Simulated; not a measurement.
**Geometry relaxation, with input and output: Si₂H₄F**

- system: Si₂H₄F, multiplicity 2
- method: PBE0/def2-SVP, UKS

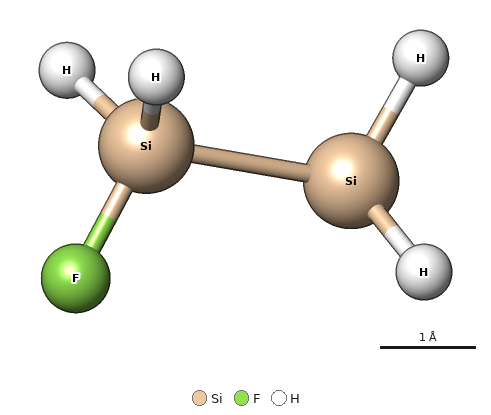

The starting structure (ball-and-stick view, seen at a tilt). Bond lengths as drawn: F–Si 1.60 Å, H–Si 1.49 Å and Si–Si 2.35 Å.

## Input file
```yaml
crystal:
  periodic: [false, false, false]
  atoms:
    - {symbol: Si, position_ang: [-0.357800, 1.128100, 0.012400]}
    - {symbol: Si, position_ang: [0.358600, -1.109600, 0.044100]}
    - {symbol: F, position_ang: [0.281000, -1.742000, -1.428800]}
    - {symbol: H, position_ang: [0.340100, 1.914200, -1.037000]}
    - {symbol: H, position_ang: [-0.099800, 1.743700, 1.341600]}
    - {symbol: H, position_ang: [1.774800, -1.164000, 0.495400]}
    - {symbol: H, position_ang: [-0.477100, -1.941900, 0.946800]}
basis:
  gaussian: {orbitals: def2-SVP}
relax: {}
hamiltonian: {xc: {name: PBE0}}
magnetization: {spin_polarized: true, initial_magnetization: 1}
```

Run as:
```bash
dft run job.yaml --threads 1 --pin off --max-ram 3480MiB --events-out events.jsonl --progress --plain --runs-dir runs
```

## The program's output
```
The last accepted step is kept in runs//last_step.txt (removed where the run ends without a failure and the disk answers)
Functional definition: PBE0
  name "PBE0"
  parameter a = 0.25
  parameter kappa = 0.804
  parameter beta = 0.06672455060314922
  exchange = (1 - a)*pbe_x(kappa = kappa, mu = beta*pi^2/3) + a*exact_x
  correlation = pbe_c(beta = beta)
701 factors; integrals over basis functions are off by at most 2.9e-4 eV
mean field evaluation 1: about -18519.3246 eV, gradient 1.9e1 eV
mean field evaluation 2: about -18518.1935 eV, gradient 2.8e1 eV
mean field evaluation 4: about -18520.5776 eV, gradient 3.7e-1 eV
mean field evaluation 8: about -18520.5821 eV, gradient 2.8e-2 eV
mean field evaluation 16: about -18520.5821 eV, gradient 1.6e-5 eV
mean field -18520.58209122 eV, -680.6188381511 hartree, gradient 1.6e-5 eV, S^2 0.753448; 0 other end points of the search recorded, 0 dependent functions left out
the calculation of the forces begins
reference -18520.58211589 eV, -680.6188390575 hartree; 21, 20 occupied and 49, 50 virtual orbitals, 701 factors
relax step   1: F+E_penalty+E_count = -18520.58209122 eV  Δ(F+E_penalty+E_count) = +0.000e0 eV  max|allowed force component| = 8.293e-1 eV/Å  Δτ_max = 0.0000 Å  (27 SCF iters, accepted)
these checks for a lower state are left out or cut short: starts, cluster_reference, orbital_swaps, neighbouring_geometries, increment
701 factors; integrals over basis functions are off by at most 3.0e-4 eV
mean field -18520.60366532 eV, -680.6196309844 hartree, gradient 5.1e-5 eV, S^2 0.753604; 0 other end points of the search recorded, 0 dependent functions left out
[... from here on the field's lines of each further geometry are left out, up to the last ...]
relax step   2: F+E_penalty+E_count = -18520.60366532 eV  Δ(F+E_penalty+E_count) = -2.157e-2 eV  max|allowed force component| = 4.401e-1 eV/Å  Δτ_max = 0.0548 Å  (26 SCF iters, accepted)
relax step   3: F+E_penalty+E_count = -18520.60878345 eV  Δ(F+E_penalty+E_count) = -5.118e-3 eV  max|allowed force component| = 1.457e-1 eV/Å  Δτ_max = 0.1028 Å  (29 SCF iters, accepted)
relax step   4: F+E_penalty+E_count = -18520.61343922 eV  Δ(F+E_penalty+E_count) = -4.656e-3 eV  max|allowed force component| = 6.824e-2 eV/Å  Δτ_max = 0.0219 Å  (26 SCF iters, accepted)
relax step   5: F+E_penalty+E_count = -18520.61783106 eV  Δ(F+E_penalty+E_count) = -4.392e-3 eV  max|allowed force component| = 7.153e-2 eV/Å  Δτ_max = 0.1248 Å  (28 SCF iters, accepted)
relax step   6: F+E_penalty+E_count = -18520.61928623 eV  Δ(F+E_penalty+E_count) = -1.455e-3 eV  max|allowed force component| = 3.724e-2 eV/Å  Δτ_max = 0.0542 Å  (26 SCF iters, accepted)
relax step   7: F+E_penalty+E_count = -18520.61873184 eV  Δ(F+E_penalty+E_count) = +5.544e-4 eV  max|allowed force component| = 1.240e-1 eV/Å  Δτ_max = 0.1167 Å  (28 SCF iters, rejected (line search))
relax step   8: F+E_penalty+E_count = -18520.61814973 eV  Δ(F+E_penalty+E_count) = +1.137e-3 eV  max|allowed force component| = 1.661e-1 eV/Å  Δτ_max = 0.0582 Å  (26 SCF iters, rejected (line search))
relax step   9: F+E_penalty+E_count = -18520.61976517 eV  Δ(F+E_penalty+E_count) = -4.789e-4 eV  max|allowed force component| = 1.328e-2 eV/Å  Δτ_max = 0.0283 Å  (26 SCF iters, accepted)
relax step  10: F+E_penalty+E_count = -18520.62006887 eV  Δ(F+E_penalty+E_count) = -3.037e-4 eV  max|allowed force component| = 4.293e-2 eV/Å  Δτ_max = 0.0531 Å  (26 SCF iters, accepted)
relax step  11: F+E_penalty+E_count = -18520.62016166 eV  Δ(F+E_penalty+E_count) = -9.279e-5 eV  max|allowed force component| = 3.246e-2 eV/Å  Δτ_max = 0.0095 Å  (24 SCF iters, accepted)
the calculation of the forces begins
reference -18520.62026495 eV, -680.6202410095 hartree; 21, 20 occupied and 49, 50 virtual orbitals, 701 factors
relax step  12: F+E_penalty+E_count = -18520.62024051 eV  Δ(F+E_penalty+E_count) = -7.885e-5 eV  max|allowed force component| = 6.796e-3 eV/Å  Δτ_max = 0.0149 Å  (24 SCF iters, accepted)
701 factors; integrals over basis functions are off by at most 2.6e-4 eV
mean field evaluation 96: about -18520.6202 eV, gradient 8.3e-5 eV
```

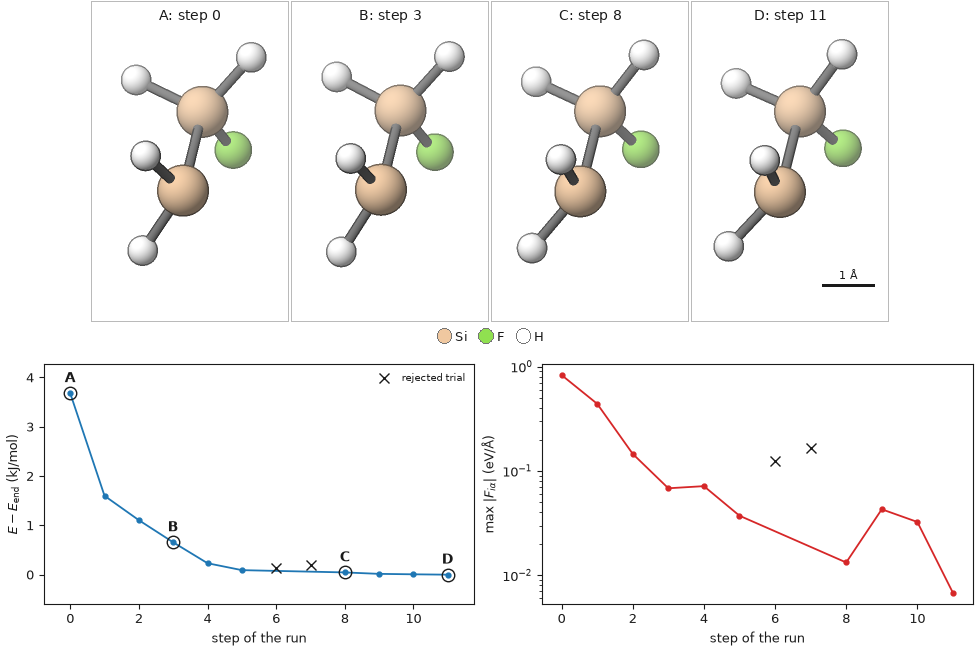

Frames of the relaxation (ball-and-stick view, seen at an oblique angle) above the curves, on which the letters mark them (the first geometry is step 0 here and step 1 in the log).

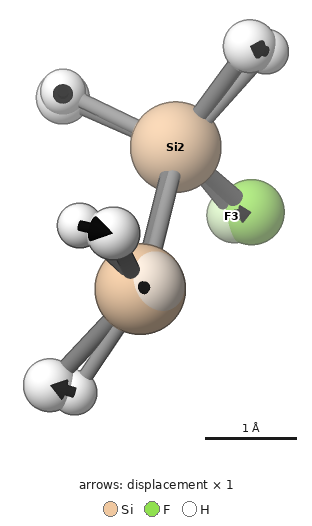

Start (faint) and end (solid) with the displacements as black arrows, at true length (ball-and-stick view, seen at an oblique angle). The two geometries are laid on each other by the best rigid fit. Over 11 geometry steps the energy falls by 3.68 kJ/mol. The largest force component goes from 0.83 to 0.0068 eV/Å. The line search rejected the trial steps at points 6, 7 (counted from 0) and went back. The atom that moves furthest after the best rigid fit is H5 (0.41 Å). By element the largest moves are H 0.41 Å, F 0.20 Å, Si 0.11 Å. Among the contacts that change: Si2–F3 1.605 → 1.631 Å, Si1–Si2 2.350 → 2.330 Å, Si1–H4 1.485 → 1.494 Å, Si1–H5 1.487 → 1.495 Å. Among the angles that change: Si1–Si2–H6 109.2° → 113.5°, Si2–Si1–H5 109.2° → 113.3°, Si2–Si1–H4 111.7° → 115.8°. (Atoms are counted from 1 in the order of the input.)

```
mean field -18520.62024051 eV, -680.6202401116 hartree, gradient 2.1e-5 eV, S^2 0.754029; 1 other end points of the search recorded, 0 dependent functions left out
the calculation of the forces begins
reference -18520.62026495 eV, -680.6202410095 hartree; 21, 20 occupied and 49, 50 virtual orbitals, 701 factors
Total energy: -18520.62026495 eV, -680.6202410095 hartree
Atom 0 at    -0.267691     1.114908    -0.054178 Å, force     0.004149    -0.006796    -0.002957 eV/Å
Atom 1 at     0.412145    -1.112056     0.039693 Å, force    -0.004807     0.005235    -0.001342 eV/Å
Atom 2 at     0.093905    -1.813197    -1.397617 Å, force     0.001513     0.000039     0.001875 eV/Å
Atom 3 at     0.572264     2.016580    -0.899677 Å, force     0.001132     0.003095    -0.003009 eV/Å
Atom 4 at    -0.500660     1.720109     1.293255 Å, force    -0.002159     0.001171     0.005130 eV/Å
Atom 5 at     1.874557    -1.279068     0.293800 Å, force    -0.000709    -0.000474    -0.000713 eV/Å
Atom 6 at    -0.364720    -1.818777     1.099223 Å, force     0.000880    -0.002269     0.001015 eV/Å
Dipole moment:     0.057450     0.155373     0.245052 e Å
```

## Trajectory as extended XYZ (Å, eV, eV/Å), 12 frames, from step=1 to step=12
```
7
Properties=species:S:1:pos:R:3:forces:R:3 step=1 energy=-18520.58209
Si   -0.3578    1.1281    0.0124    0.0309  -0.3689  -0.0352
Si    0.3586   -1.1096    0.0441   -0.0615   0.5116   0.7005
F     0.2810   -1.7420   -1.4288   -0.0570  -0.3063  -0.8293
H     0.3401    1.9142   -1.0370    0.0499   0.1441  -0.1627
H    -0.0998    1.7437    1.3416   -0.0430   0.1181   0.1860
H     1.7748   -1.1640    0.4954    0.1527  -0.0572   0.0388
H    -0.4771   -1.9419    0.9468   -0.0719  -0.0412   0.1019
7
Properties=species:S:1:pos:R:3:forces:R:3 step=2 energy=-18520.60366
Si   -0.3325    1.1141    0.0101    0.0462  -0.0668   0.0442
Si    0.3748   -1.1154    0.0551    0.0222   0.2877   0.4114
F     0.2631   -1.7159   -1.4411   -0.0217  -0.1951  -0.4401
H     0.3326    1.9302   -1.0513   -0.0025   0.0093  -0.0215
H    -0.1413    1.7664    1.3446   -0.0488   0.0188   0.0025
H     1.7994   -1.2129    0.4963    0.0183  -0.0562  -0.0213
H    -0.4763   -1.9381    0.9608   -0.0136   0.0023   0.0248
7
Properties=species:S:1:pos:R:3:forces:R:3 step=3 energy=-18520.60878
Si   -0.3117    1.1095    0.0214    0.0960   0.1256  -0.0012
Si    0.4071   -1.1084    0.0500   -0.0046  -0.1343   0.1278
F     0.2383   -1.7231   -1.4527    0.0192   0.0705   0.0571
H     0.3466    1.9324   -1.0442   -0.0384   0.0062   0.0600
H    -0.2348    1.8081    1.3537   -0.0108  -0.1177  -0.1457
H     1.8361   -1.2995    0.4659   -0.0843   0.0527  -0.0800
H    -0.4618   -1.8905    0.9804    0.0229  -0.0031  -0.0181
7
Properties=species:S:1:pos:R:3:forces:R:3 step=4 energy=-18520.61344
Si   -0.3006    1.1093    0.0067    0.0105   0.0609   0.0535
Si    0.3996   -1.1144    0.0640    0.0273  -0.0241  -0.0373
F     0.2315   -1.7115   -1.4457    0.0084   0.0003   0.0476
H     0.3531    1.9517   -1.0443   -0.0007  -0.0330   0.0360
H    -0.2361    1.7889    1.3432   -0.0146  -0.0382  -0.0682
H     1.8333   -1.2859    0.4607   -0.0488   0.0062  -0.0250
H    -0.4610   -1.9097    0.9899    0.0178   0.0280  -0.0065
7
Properties=species:S:1:pos:R:3:forces:R:3 step=5 energy=-18520.61783
Si   -0.2921    1.1099   -0.0245    0.0082  -0.0235   0.0163
Si    0.4070   -1.1102    0.0522   -0.0072   0.0296   0.0490
F     0.1719   -1.7542   -1.4247   -0.0074  -0.0556  -0.0715
H     0.4537    1.9772   -0.9836    0.0183   0.0309  -0.0198
H    -0.3516    1.7446    1.3274   -0.0152   0.0257   0.0204
H     1.8537   -1.2820    0.3859   -0.0073   0.0053  -0.0018
H    -0.4228   -1.8569    1.0418    0.0106  -0.0124   0.0075
7
Properties=species:S:1:pos:R:3:forces:R:3 step=6 energy=-18520.61929
Si   -0.2794    1.1146   -0.0327    0.0036  -0.0326  -0.0029
Si    0.4085   -1.1139    0.0469   -0.0052   0.0372   0.0046
F     0.1462   -1.7810   -1.4176   -0.0007  -0.0023   0.0048
H     0.4922    1.9982   -0.9596    0.0037  -0.0045   0.0137
H    -0.4053    1.7413    1.3201    0.0012  -0.0005  -0.0087
H     1.8609   -1.2833    0.3556   -0.0090  -0.0003  -0.0071
H    -0.4034   -1.8473    1.0618    0.0064   0.0028  -0.0043
7
Properties=species:S:1:pos:R:3:forces:R:3 step=7 energy=-18520.61873 accepted=F
Si   -0.2690    1.1154   -0.0614    0.0709   0.1068   0.0366
Si    0.4129   -1.1112    0.0366   -0.0317  -0.0341  -0.0084
F     0.0885   -1.8223   -1.3963    0.0082   0.0197   0.0604
H     0.5872    2.0249   -0.8972   -0.0866  -0.0754   0.0894
H    -0.5145    1.7064    1.2987    0.0246  -0.0313  -0.1240
H     1.8773   -1.2780    0.2847   -0.0197   0.0016  -0.0012
H    -0.3626   -1.8068    1.1094    0.0344   0.0127  -0.0527
7
Properties=species:S:1:pos:R:3:forces:R:3 step=8 energy=-18520.61815 accepted=F
Si   -0.2890    1.1068   -0.0456    0.0191   0.1501   0.0071
Si    0.4031   -1.1029    0.0438    0.0316  -0.1661   0.0156
F     0.1249   -1.7880   -1.4091   -0.0119  -0.0095  -0.0202
H     0.5392    1.9853   -0.9277   -0.0208   0.0096  -0.0137
H    -0.4359    1.7273    1.3078   -0.0238  -0.0024   0.0037
H     1.8608   -1.2632    0.3276    0.0113   0.0147   0.0060
H    -0.3833   -1.8369    1.0777   -0.0054   0.0036   0.0014
7
Properties=species:S:1:pos:R:3:forces:R:3 step=9 energy=-18520.61976
Si   -0.2782    1.1128   -0.0389    0.0039   0.0133   0.0007
Si    0.4085   -1.1120    0.0451   -0.0007  -0.0075  -0.0057
F     0.1327   -1.7891   -1.4126   -0.0005   0.0024   0.0094
H     0.5151    2.0009   -0.9431   -0.0014  -0.0056   0.0065
H    -0.4290    1.7355    1.3133   -0.0031  -0.0054  -0.0072
H     1.8638   -1.2794    0.3390   -0.0019   0.0006  -0.0024
H    -0.3931   -1.8401    1.0717    0.0037   0.0021  -0.0013
7
Properties=species:S:1:pos:R:3:forces:R:3 step=10 energy=-18520.62007
Si   -0.2718    1.1137   -0.0502    0.0162   0.0429   0.0114
Si    0.4110   -1.1110    0.0414   -0.0096  -0.0347  -0.0237
F     0.1059   -1.8059   -1.4030    0.0065   0.0150   0.0340
H     0.5564    2.0115   -0.9151   -0.0206  -0.0172   0.0229
H    -0.4794    1.7232    1.3021    0.0042  -0.0122  -0.0349
H     1.8715   -1.2787    0.3076   -0.0045   0.0021  -0.0012
H    -0.3738   -1.8243    1.0917    0.0077   0.0041  -0.0084
7
Properties=species:S:1:pos:R:3:forces:R:3 step=11 energy=-18520.62016
Si   -0.2694    1.1141   -0.0516    0.0057   0.0325   0.0069
Si    0.4105   -1.1122    0.0406    0.0010  -0.0205  -0.0144
F     0.1015   -1.8100   -1.4011    0.0029   0.0129   0.0246
H     0.5622    2.0153   -0.9086   -0.0114  -0.0174   0.0116
H    -0.4871    1.7240    1.2980    0.0014  -0.0134  -0.0195
H     1.8719   -1.2780    0.3025   -0.0022  -0.0005  -0.0018
H    -0.3697   -1.8246    1.0947    0.0026   0.0064  -0.0074
7
Properties=species:S:1:pos:R:3:forces:R:3 step=12 energy=-18520.62024
Si   -0.2677    1.1149   -0.0542    0.0041  -0.0068  -0.0030
Si    0.4121   -1.1121    0.0397   -0.0048   0.0052  -0.0013
F     0.0939   -1.8132   -1.3976    0.0015   0.0000   0.0019
H     0.5723    2.0166   -0.8997    0.0011   0.0031  -0.0030
H    -0.5007    1.7201    1.2933   -0.0022   0.0012   0.0051
H     1.8746   -1.2791    0.2938   -0.0007  -0.0005  -0.0007
H    -0.3647   -1.8188    1.0992    0.0009  -0.0023   0.0010
```

## Key numbers

```csv
quantity,value
outcome,converged
total energy,−680.620241 hartree
basis functions,70
largest force,0.008 eV/Å
⟨S²⟩,0.754
SCF solution under orbital rotations,stable
dipole moment,1.42 D
hardware,"1 thread of Arm Neoverse N1, 54 GiB of memory available, shared host"
wall time,67 s
peak memory,0.16 GiB
```
